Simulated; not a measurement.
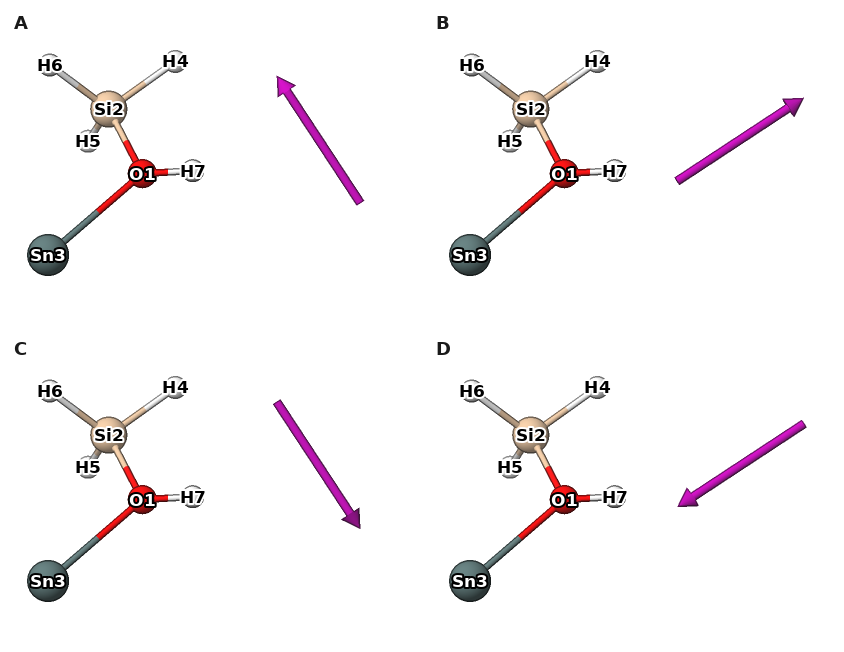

The same molecule four times, each with an arrow. Computed geometry: PBE0-D4/def2-TZVP optimisation. No frequency run is at hand to confirm it as a minimum. Level of theory: RKS PBE0-D4/def2-TZVP, core potentials on Sn.

> Which arrow points along the dipole moment, from the negative to the positive end?

B. The dipole moment is 2.18 D; it points from the side of Sn3 to the side of H4 (the outermost atoms at the two ends).

A run of the PBE0-D4/def2-TZVP calculation behind this (7 atoms in its input) took 56 s of wall time on 2 threads of Intel Xeon Platinum 8175M. The host was shared, and the program was a development build.
